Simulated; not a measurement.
# Molecular dynamics, with input and output: CH6FOSn (part 2 of 3)

The same run, continued: CH6FOSn, multiplicity 2; UKS PBE-D4/def2-mTZVP. It belongs to a series of runs on one base structure; here: dynamics from the highest image of the converged band.

Geometry of the input (Å):
```
Sn 0.0365  0.0120  0.2176
H  -0.2104  -0.6594  2.0440
C  2.0228  0.0214  -0.5746
H  2.4022  -1.0071  -0.5648
H  2.0144  0.3945  -1.6064
H  2.6596  0.6588  0.0485
H  -1.1073  1.2625  -0.1117
O  -0.6823  -1.7298  -0.5417
H  -1.6210  -1.8699  -0.3109
F  0.5229  0.6723  2.2536
```

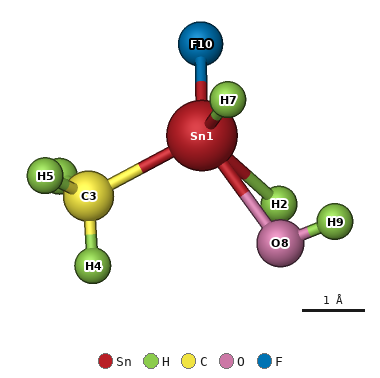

The geometry at step 143 of the log (ball-and-stick view, seen on its broad side; atoms are numbered from 1 in the order of the input).

**Log, continued**
```
md step    90: t =    45.00 fs  T =   307.1 K  F+E_penalty+E_count = -11724.41376895 eV  E_kin = 0.317586 eV  conserved = -11724.09618316 eV  (35 SCF iters, 3 dispersion substeps)
md step    91: t =    45.50 fs  T =   288.7 K  F+E_penalty+E_count = -11724.39431853 eV  E_kin = 0.298506 eV  conserved = -11724.09581293 eV  (36 SCF iters, 3 dispersion substeps)
md step    92: t =    46.00 fs  T =   262.9 K  F+E_penalty+E_count = -11724.36713359 eV  E_kin = 0.271822 eV  conserved = -11724.09531202 eV  (37 SCF iters, 3 dispersion substeps)
md step    93: t =    46.50 fs  T =   237.1 K  F+E_penalty+E_count = -11724.34000464 eV  E_kin = 0.245182 eV  conserved = -11724.09482238 eV  (37 SCF iters, 3 dispersion substeps)
md step    94: t =    47.00 fs  T =   218.7 K  F+E_penalty+E_count = -11724.32059418 eV  E_kin = 0.226113 eV  conserved = -11724.09448132 eV  (37 SCF iters, 3 dispersion substeps)
md step    95: t =    47.50 fs  T =   212.6 K  F+E_penalty+E_count = -11724.31426768 eV  E_kin = 0.219887 eV  conserved = -11724.09438030 eV  (36 SCF iters, 3 dispersion substeps)
md step    96: t =    48.00 fs  T =   220.6 K  F+E_penalty+E_count = -11724.32263528 eV  E_kin = 0.228096 eV  conserved = -11724.09453929 eV  (36 SCF iters, 3 dispersion substeps)
md step    97: t =    48.50 fs  T =   240.1 K  F+E_penalty+E_count = -11724.34322774 eV  E_kin = 0.248323 eV  conserved = -11724.09490487 eV  (35 SCF iters, 3 dispersion substeps)
md step    98: t =    49.00 fs  T =   265.9 K  F+E_penalty+E_count = -11724.37032647 eV  E_kin = 0.274949 eV  conserved = -11724.09537704 eV  (35 SCF iters, 3 dispersion substeps)
md step    99: t =    49.50 fs  T =   290.8 K  F+E_penalty+E_count = -11724.39656426 eV  E_kin = 0.300727 eV  conserved = -11724.09583733 eV  (35 SCF iters, 3 dispersion substeps)
md step   100: t =    50.00 fs  T =   308.2 K  F+E_penalty+E_count = -11724.41483902 eV  E_kin = 0.318671 eV  conserved = -11724.09616761 eV  (35 SCF iters, 3 dispersion substeps)
md step   101: t =    50.50 fs  T =   313.3 K  F+E_penalty+E_count = -11724.42021386 eV  E_kin = 0.323950 eV  conserved = -11724.09626395 eV  (35 SCF iters, 3 dispersion substeps)
md step   102: t =    51.00 fs  T =   305.1 K  F+E_penalty+E_count = -11724.41152407 eV  E_kin = 0.315456 eV  conserved = -11724.09606769 eV  (35 SCF iters, 3 dispersion substeps)
md step   103: t =    51.50 fs  T =   286.8 K  F+E_penalty+E_count = -11724.39220335 eV  E_kin = 0.296594 eV  conserved = -11724.09560908 eV  (35 SCF iters, 3 dispersion substeps)
md step   104: t =    52.00 fs  T =   265.6 K  F+E_penalty+E_count = -11724.36968036 eV  E_kin = 0.274644 eV  conserved = -11724.09503634 eV  (35 SCF iters, 3 dispersion substeps)
md step   105: t =    52.50 fs  T =   249.9 K  F+E_penalty+E_count = -11724.35300263 eV  E_kin = 0.258424 eV  conserved = -11724.09457910 eV  (36 SCF iters, 3 dispersion substeps)
md step   106: t =    53.00 fs  T =   246.5 K  F+E_penalty+E_count = -11724.34930321 eV  E_kin = 0.254862 eV  conserved = -11724.09444145 eV  (36 SCF iters, 3 dispersion substeps)
md step   107: t =    53.50 fs  T =   257.3 K  F+E_penalty+E_count = -11724.36071617 eV  E_kin = 0.266029 eV  conserved = -11724.09468745 eV  (34 SCF iters, 3 dispersion substeps)
md step   108: t =    54.00 fs  T =   278.7 K  F+E_penalty+E_count = -11724.38342613 eV  E_kin = 0.288224 eV  conserved = -11724.09520196 eV  (35 SCF iters, 3 dispersion substeps)
md step   109: t =    54.50 fs  T =   303.3 K  F+E_penalty+E_count = -11724.40941510 eV  E_kin = 0.313658 eV  conserved = -11724.09575746 eV  (35 SCF iters, 3 dispersion substeps)
md step   110: t =    55.00 fs  T =   322.8 K  F+E_penalty+E_count = -11724.42992137 eV  E_kin = 0.333785 eV  conserved = -11724.09613664 eV  (36 SCF iters, 3 dispersion substeps)
md step   111: t =    55.50 fs  T =   331.3 K  F+E_penalty+E_count = -11724.43878200 eV  E_kin = 0.342550 eV  conserved = -11724.09623211 eV  (35 SCF iters, 3 dispersion substeps)
md step   112: t =    56.00 fs  T =   326.9 K  F+E_penalty+E_count = -11724.43415559 eV  E_kin = 0.338087 eV  conserved = -11724.09606898 eV  (36 SCF iters, 3 dispersion substeps)
md step   113: t =    56.50 fs  T =   311.9 K  F+E_penalty+E_count = -11724.41824497 eV  E_kin = 0.322490 eV  conserved = -11724.09575458 eV  (36 SCF iters, 3 dispersion substeps)
md step   114: t =    57.00 fs  T =   290.4 K  F+E_penalty+E_count = -11724.39572855 eV  E_kin = 0.300324 eV  conserved = -11724.09540411 eV  (35 SCF iters, 3 dispersion substeps)
md step   115: t =    57.50 fs  T =   267.8 K  F+E_penalty+E_count = -11724.37199721 eV  E_kin = 0.276903 eV  conserved = -11724.09509441 eV  (35 SCF iters, 3 dispersion substeps)
md step   116: t =    58.00 fs  T =   248.6 K  F+E_penalty+E_count = -11724.35190886 eV  E_kin = 0.257046 eV  conserved = -11724.09486329 eV  (35 SCF iters, 3 dispersion substeps)
md step   117: t =    58.50 fs  T =   236.3 K  F+E_penalty+E_count = -11724.33911938 eV  E_kin = 0.244387 eV  conserved = -11724.09473246 eV  (34 SCF iters, 3 dispersion substeps)
md step   118: t =    59.00 fs  T =   233.0 K  F+E_penalty+E_count = -11724.33568775 eV  E_kin = 0.240965 eV  conserved = -11724.09472323 eV  (35 SCF iters, 3 dispersion substeps)
md step   119: t =    59.50 fs  T =   238.7 K  F+E_penalty+E_count = -11724.34173190 eV  E_kin = 0.246879 eV  conserved = -11724.09485252 eV  (36 SCF iters, 3 dispersion substeps)
md step   120: t =    60.00 fs  T =   251.5 K  F+E_penalty+E_count = -11724.35518751 eV  E_kin = 0.260071 eV  conserved = -11724.09511631 eV  (35 SCF iters, 3 dispersion substeps)
md step   121: t =    60.50 fs  T =   267.3 K  F+E_penalty+E_count = -11724.37191626 eV  E_kin = 0.276443 eV  conserved = -11724.09547298 eV  (36 SCF iters, 3 dispersion substeps)
md step   122: t =    61.00 fs  T =   281.0 K  F+E_penalty+E_count = -11724.38641315 eV  E_kin = 0.290578 eV  conserved = -11724.09583533 eV  (36 SCF iters, 3 dispersion substeps)
md step   123: t =    61.50 fs  T =   287.3 K  F+E_penalty+E_count = -11724.39319554 eV  E_kin = 0.297110 eV  conserved = -11724.09608534 eV  (36 SCF iters, 3 dispersion substeps)
md step   124: t =    62.00 fs  T =   282.9 K  F+E_penalty+E_count = -11724.38863386 eV  E_kin = 0.292522 eV  conserved = -11724.09611199 eV  (35 SCF iters, 3 dispersion substeps)
md step   125: t =    62.50 fs  T =   267.6 K  F+E_penalty+E_count = -11724.37262286 eV  E_kin = 0.276757 eV  conserved = -11724.09586567 eV  (35 SCF iters, 3 dispersion substeps)
md step   126: t =    63.00 fs  T =   245.5 K  F+E_penalty+E_count = -11724.34926740 eV  E_kin = 0.253865 eV  conserved = -11724.09540261 eV  (35 SCF iters, 3 dispersion substeps)
md step   127: t =    63.50 fs  T =   223.4 K  F+E_penalty+E_count = -11724.32594469 eV  E_kin = 0.231061 eV  conserved = -11724.09488350 eV  (34 SCF iters, 3 dispersion substeps)
md step   128: t =    64.00 fs  T =   209.2 K  F+E_penalty+E_count = -11724.31079961 eV  E_kin = 0.216287 eV  conserved = -11724.09451280 eV  (35 SCF iters, 3 dispersion substeps)
md step   129: t =    64.50 fs  T =   208.1 K  F+E_penalty+E_count = -11724.30960235 eV  E_kin = 0.215156 eV  conserved = -11724.09444617 eV  (35 SCF iters, 3 dispersion substeps)
md step   130: t =    65.00 fs  T =   221.1 K  F+E_penalty+E_count = -11724.32336452 eV  E_kin = 0.228648 eV  conserved = -11724.09471695 eV  (35 SCF iters, 3 dispersion substeps)
md step   131: t =    65.50 fs  T =   244.3 K  F+E_penalty+E_count = -11724.34782549 eV  E_kin = 0.252605 eV  conserved = -11724.09522050 eV  (35 SCF iters, 3 dispersion substeps)
md step   132: t =    66.00 fs  T =   270.1 K  F+E_penalty+E_count = -11724.37505096 eV  E_kin = 0.279288 eV  conserved = -11724.09576305 eV  (35 SCF iters, 3 dispersion substeps)
md step   133: t =    66.50 fs  T =   290.4 K  F+E_penalty+E_count = -11724.39641374 eV  E_kin = 0.300266 eV  conserved = -11724.09614820 eV  (36 SCF iters, 3 dispersion substeps)
md step   134: t =    67.00 fs  T =   299.2 K  F+E_penalty+E_count = -11724.40565168 eV  E_kin = 0.309397 eV  conserved = -11724.09625516 eV  (35 SCF iters, 3 dispersion substeps)
md step   135: t =    67.50 fs  T =   294.7 K  F+E_penalty+E_count = -11724.40079852 eV  E_kin = 0.304725 eV  conserved = -11724.09607306 eV  (35 SCF iters, 3 dispersion substeps)
md step   136: t =    68.00 fs  T =   279.2 K  F+E_penalty+E_count = -11724.38443526 eV  E_kin = 0.288751 eV  conserved = -11724.09568387 eV  (34 SCF iters, 3 dispersion substeps)
md step   137: t =    68.50 fs  T =   258.5 K  F+E_penalty+E_count = -11724.36247880 eV  E_kin = 0.267262 eV  conserved = -11724.09521650 eV  (35 SCF iters, 3 dispersion substeps)
md step   138: t =    69.00 fs  T =   239.2 K  F+E_penalty+E_count = -11724.34218569 eV  E_kin = 0.247385 eV  conserved = -11724.09480094 eV  (35 SCF iters, 3 dispersion substeps)
md step   139: t =    69.50 fs  T =   227.8 K  F+E_penalty+E_count = -11724.33008720 eV  E_kin = 0.235549 eV  conserved = -11724.09453849 eV  (35 SCF iters, 3 dispersion substeps)
md step   140: t =    70.00 fs  T =   228.1 K  F+E_penalty+E_count = -11724.33035015 eV  E_kin = 0.235862 eV  conserved = -11724.09448851 eV  (35 SCF iters, 3 dispersion substeps)
md step   141: t =    70.50 fs  T =   240.9 K  F+E_penalty+E_count = -11724.34380306 eV  E_kin = 0.249138 eV  conserved = -11724.09466506 eV  (36 SCF iters, 3 dispersion substeps)
md step   142: t =    71.00 fs  T =   263.7 K  F+E_penalty+E_count = -11724.36770694 eV  E_kin = 0.272671 eV  conserved = -11724.09503589 eV  (35 SCF iters, 3 dispersion substeps)
md step   143: t =    71.50 fs  T =   290.9 K  F+E_penalty+E_count = -11724.39629405 eV  E_kin = 0.300773 eV  conserved = -11724.09552126 eV  (36 SCF iters, 3 dispersion substeps)
md step   144: t =    72.00 fs  T =   315.3 K  F+E_penalty+E_count = -11724.42207263 eV  E_kin = 0.326074 eV  conserved = -11724.09599865 eV  (35 SCF iters, 3 dispersion substeps)
md step   145: t =    72.50 fs  T =   330.2 K  F+E_penalty+E_count = -11724.43779488 eV  E_kin = 0.341474 eV  conserved = -11724.09632089 eV  (34 SCF iters, 3 dispersion substeps)
md step   146: t =    73.00 fs  T =   331.1 K  F+E_penalty+E_count = -11724.43875553 eV  E_kin = 0.342396 eV  conserved = -11724.09635973 eV  (34 SCF iters, 3 dispersion substeps)
md step   147: t =    73.50 fs  T =   317.8 K  F+E_penalty+E_count = -11724.42474233 eV  E_kin = 0.328680 eV  conserved = -11724.09606282 eV  (34 SCF iters, 3 dispersion substeps)
md step   148: t =    74.00 fs  T =   295.2 K  F+E_penalty+E_count = -11724.40074633 eV  E_kin = 0.305242 eV  conserved = -11724.09550421 eV  (34 SCF iters, 3 dispersion substeps)
md step   149: t =    74.50 fs  T =   271.6 K  F+E_penalty+E_count = -11724.37572261 eV  E_kin = 0.280840 eV  conserved = -11724.09488237 eV  (34 SCF iters, 3 dispersion substeps)
md step   150: t =    75.00 fs  T =   256.3 K  F+E_penalty+E_count = -11724.35948201 eV  E_kin = 0.265034 eV  conserved = -11724.09444754 eV  (36 SCF iters, 3 dispersion substeps)
md step   151: t =    75.50 fs  T =   255.8 K  F+E_penalty+E_count = -11724.35885352 eV  E_kin = 0.264472 eV  conserved = -11724.09438140 eV  (35 SCF iters, 3 dispersion substeps)
md step   152: t =    76.00 fs  T =   271.0 K  F+E_penalty+E_count = -11724.37491305 eV  E_kin = 0.280210 eV  conserved = -11724.09470313 eV  (35 SCF iters, 3 dispersion substeps)
md step   153: t =    76.50 fs  T =   297.3 K  F+E_penalty+E_count = -11724.40270027 eV  E_kin = 0.307443 eV  conserved = -11724.09525684 eV  (35 SCF iters, 3 dispersion substeps)
md step   154: t =    77.00 fs  T =   326.7 K  F+E_penalty+E_count = -11724.43358536 eV  E_kin = 0.337789 eV  conserved = -11724.09579621 eV  (35 SCF iters, 3 dispersion substeps)
md step   155: t =    77.50 fs  T =   351.0 K  F+E_penalty+E_count = -11724.45903992 eV  E_kin = 0.362934 eV  conserved = -11724.09610551 eV  (35 SCF iters, 3 dispersion substeps)
md step   156: t =    78.00 fs  T =   365.4 K  F+E_penalty+E_count = -11724.47398676 eV  E_kin = 0.377900 eV  conserved = -11724.09608629 eV  (35 SCF iters, 3 dispersion substeps)
md step   157: t =    78.50 fs  T =   370.0 K  F+E_penalty+E_count = -11724.47840782 eV  E_kin = 0.382639 eV  conserved = -11724.09576895 eV  (34 SCF iters, 3 dispersion substeps)
md step   158: t =    79.00 fs  T =   369.1 K  F+E_penalty+E_count = -11724.47698119 eV  E_kin = 0.381714 eV  conserved = -11724.09526673 eV  (34 SCF iters, 3 dispersion substeps)
md step   159: t =    79.50 fs  T =   370.1 K  F+E_penalty+E_count = -11724.47739034 eV  E_kin = 0.382674 eV  conserved = -11724.09471671 eV  (35 SCF iters, 3 dispersion substeps)
md step   160: t =    80.00 fs  T =   381.0 K  F+E_penalty+E_count = -11724.48820299 eV  E_kin = 0.393965 eV  conserved = -11724.09423821 eV  (34 SCF iters, 3 dispersion substeps)
md step   161: t =    80.50 fs  T =   409.1 K  F+E_penalty+E_count = -11724.51698768 eV  E_kin = 0.423069 eV  conserved = -11724.09391902 eV  (35 SCF iters, 3 dispersion substeps)
md step   162: t =    81.00 fs  T =   459.4 K  F+E_penalty+E_count = -11724.56892498 eV  E_kin = 0.475098 eV  conserved = -11724.09382670 eV  (34 SCF iters, 3 dispersion substeps)
md step   163: t =    81.50 fs  T =   533.6 K  F+E_penalty+E_count = -11724.64578971 eV  E_kin = 0.551752 eV  conserved = -11724.09403778 eV  (35 SCF iters, 3 dispersion substeps)
md step   164: t =    82.00 fs  T =   628.8 K  F+E_penalty+E_count = -11724.74490461 eV  E_kin = 0.650230 eV  conserved = -11724.09467469 eV  (35 SCF iters, 3 dispersion substeps)
md step   165: t =    82.50 fs  T =   736.6 K  F+E_penalty+E_count = -11724.85758606 eV  E_kin = 0.761674 eV  conserved = -11724.09591180 eV  (35 SCF iters, 3 dispersion substeps)
md step   166: t =    83.00 fs  T =   840.6 K  F+E_penalty+E_count = -11724.96711421 eV  E_kin = 0.869261 eV  conserved = -11724.09785343 eV  (35 SCF iters, 3 dispersion substeps)
md step   167: t =    83.50 fs  T =   916.8 K  F+E_penalty+E_count = -11725.04817327 eV  E_kin = 0.948024 eV  conserved = -11724.10014930 eV  (33 SCF iters, 3 dispersion substeps)
md step   168: t =    84.00 fs  T =   939.8 K  F+E_penalty+E_count = -11725.07326143 eV  E_kin = 0.971805 eV  conserved = -11724.10145671 eV  (34 SCF iters, 3 dispersion substeps)
md step   169: t =    84.50 fs  T =   902.2 K  F+E_penalty+E_count = -11725.03262716 eV  E_kin = 0.932897 eV  conserved = -11724.09973044 eV  (34 SCF iters, 3 dispersion substeps)
md step   170: t =    85.00 fs  T =   837.4 K  F+E_penalty+E_count = -11724.96081675 eV  E_kin = 0.865983 eV  conserved = -11724.09483331 eV  (34 SCF iters, 3 dispersion substeps)
md step   171: t =    85.50 fs  T =   814.0 K  F+E_penalty+E_count = -11724.93286359 eV  E_kin = 0.841710 eV  conserved = -11724.09115329 eV  (34 SCF iters, 3 dispersion substeps)
md step   172: t =    86.00 fs  T =   878.6 K  F+E_penalty+E_count = -11725.00162748 eV  E_kin = 0.908528 eV  conserved = -11724.09309991 eV  (34 SCF iters, 3 dispersion substeps)
md step   173: t =    86.50 fs  T =  1007.3 K  F+E_penalty+E_count = -11725.13991632 eV  E_kin = 1.041628 eV  conserved = -11724.09828819 eV  (34 SCF iters, 3 dispersion substeps)
md step   174: t =    87.00 fs  T =  1131.4 K  F+E_penalty+E_count = -11725.27151092 eV  E_kin = 1.169927 eV  conserved = -11724.10158376 eV  (34 SCF iters, 3 dispersion substeps)
md step   175: t =    87.50 fs  T =  1199.1 K  F+E_penalty+E_count = -11725.34162542 eV  E_kin = 1.239960 eV  conserved = -11724.10166580 eV  (35 SCF iters, 3 dispersion substeps)
md step   176: t =    88.00 fs  T =  1199.8 K  F+E_penalty+E_count = -11725.34077383 eV  E_kin = 1.240695 eV  conserved = -11724.10007931 eV  (35 SCF iters, 3 dispersion substeps)
md step   177: t =    88.50 fs  T =  1149.4 K  F+E_penalty+E_count = -11725.28682344 eV  E_kin = 1.188541 eV  conserved = -11724.09828236 eV  (35 SCF iters, 3 dispersion substeps)
md step   178: t =    89.00 fs  T =  1070.5 K  F+E_penalty+E_count = -11725.20385264 eV  E_kin = 1.107026 eV  conserved = -11724.09682637 eV  (34 SCF iters, 3 dispersion substeps)
md step   179: t =    89.50 fs  T =   983.5 K  F+E_penalty+E_count = -11725.11269986 eV  E_kin = 1.016967 eV  conserved = -11724.09573294 eV  (36 SCF iters, 3 dispersion substeps)
md step   180: t =    90.00 fs  T =   903.9 K  F+E_penalty+E_count = -11725.02963825 eV  E_kin = 0.934745 eV  conserved = -11724.09489307 eV  (36 SCF iters, 3 dispersion substeps)
md step   181: t =    90.50 fs  T =   844.5 K  F+E_penalty+E_count = -11724.96747405 eV  E_kin = 0.873251 eV  conserved = -11724.09422299 eV  (37 SCF iters, 3 dispersion substeps)
md step   182: t =    91.00 fs  T =   815.1 K  F+E_penalty+E_count = -11724.93658342 eV  E_kin = 0.842894 eV  conserved = -11724.09368914 eV  (37 SCF iters, 3 dispersion substeps)
md step   183: t =    91.50 fs  T =   824.0 K  F+E_penalty+E_count = -11724.94535159 eV  E_kin = 0.852042 eV  conserved = -11724.09330924 eV  (36 SCF iters, 3 dispersion substeps)
md step   184: t =    92.00 fs  T =   876.8 K  F+E_penalty+E_count = -11724.99984129 eV  E_kin = 0.906672 eV  conserved = -11724.09316963 eV  (35 SCF iters, 3 dispersion substeps)
md step   185: t =    92.50 fs  T =   975.7 K  F+E_penalty+E_count = -11725.10237710 eV  E_kin = 1.008913 eV  conserved = -11724.09346400 eV  (36 SCF iters, 3 dispersion substeps)
md step   186: t =    93.00 fs  T =  1116.0 K  F+E_penalty+E_count = -11725.24853661 eV  E_kin = 1.154020 eV  conserved = -11724.09451688 eV  (35 SCF iters, 3 dispersion substeps)
md step   187: t =    93.50 fs  T =  1282.0 K  F+E_penalty+E_count = -11725.42243466 eV  E_kin = 1.325711 eV  conserved = -11724.09672338 eV  (35 SCF iters, 3 dispersion substeps)
md step   188: t =    94.00 fs  T =  1442.1 K  F+E_penalty+E_count = -11725.59152158 eV  E_kin = 1.491231 eV  conserved = -11724.10029050 eV  (35 SCF iters, 3 dispersion substeps)
md step   189: t =    94.50 fs  T =  1547.9 K  F+E_penalty+E_count = -11725.70520643 eV  E_kin = 1.600667 eV  conserved = -11724.10453980 eV  (34 SCF iters, 3 dispersion substeps)
md step   190: t =    95.00 fs  T =  1548.4 K  F+E_penalty+E_count = -11725.70792103 eV  E_kin = 1.601134 eV  conserved = -11724.10678711 eV  (34 SCF iters, 3 dispersion substeps)
md step   191: t =    95.50 fs  T =  1429.3 K  F+E_penalty+E_count = -11725.58070871 eV  E_kin = 1.477963 eV  conserved = -11724.10274572 eV  (34 SCF iters, 3 dispersion substeps)
md step   192: t =    96.00 fs  T =  1261.7 K  F+E_penalty+E_count = -11725.39741342 eV  E_kin = 1.304671 eV  conserved = -11724.09274287 eV  (34 SCF iters, 3 dispersion substeps)
md step   193: t =    96.50 fs  T =  1178.8 K  F+E_penalty+E_count = -11725.30644682 eV  E_kin = 1.218936 eV  conserved = -11724.08751055 eV  (35 SCF iters, 3 dispersion substeps)
md step   194: t =    97.00 fs  T =  1245.2 K  F+E_penalty+E_count = -11725.38154712 eV  E_kin = 1.287629 eV  conserved = -11724.09391822 eV  (35 SCF iters, 3 dispersion substeps)
md step   195: t =    97.50 fs  T =  1383.9 K  F+E_penalty+E_count = -11725.53365714 eV  E_kin = 1.431110 eV  conserved = -11724.10254678 eV  (35 SCF iters, 3 dispersion substeps)
```

Time and hardware: the PBE-D4/def2-mTZVP dynamics run behind this (10 atoms in its input) took 5.9 min (wall time) on 4 threads of Arm Neoverse V2, with a peak memory of 0.2 GiB. Command: `dft run input.yaml --threads 4 --pin off --max-ram 5120MiB --backend cpu --events-out ev --progress --plain --runs-dir out`. The host was shared with other jobs. The program was a development build.
